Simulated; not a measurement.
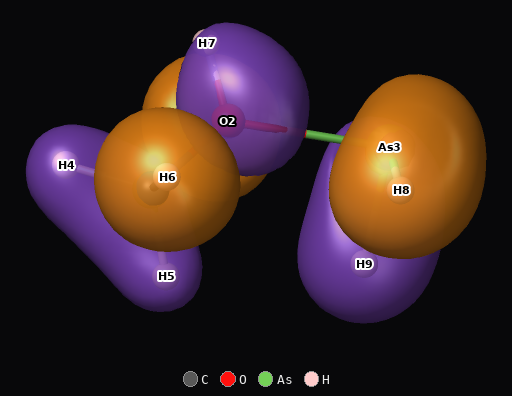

*CH6AsO (SMILES C[OH+][AsH2]) (charge +1). The HOMO−1 at ±0.1 Å⁻³ᐟ² (orange and purple are the two phases), seen at a tilt.*

The calculation used RKS B3LYP-D4/def2-SVP.

```xyz
9

C    -0.3525    1.0543   -0.6880
O     0.5087    0.0132   -0.1027
As    0.3708   -0.7246    1.7286
H    -0.1721    1.0509   -1.7703
H    -1.3847    0.7561   -0.4736
H    -0.1112    2.0260   -0.2366
H     1.4148    0.0228   -0.4617
H    -0.0385    0.6375    2.2962
H    -1.0813   -1.1120    1.4550
```

**Where does this orbital lie, and at what energy?**

It lies mainly on O2 (about 40 %), As3 (about 15 %), C1 (about 15 %), H8 (about 10 %), H6 (about 10 %) and H9 (about 5 %). Its energy is −14.93 eV.

The B3LYP-D4/def2-SVP relaxation behind this (9 atoms in its input) took 72 s of wall time on one thread of Arm Neoverse V1, with a peak memory of 0.18 GiB. The host was shared, so the time is rough. The program was a development build.
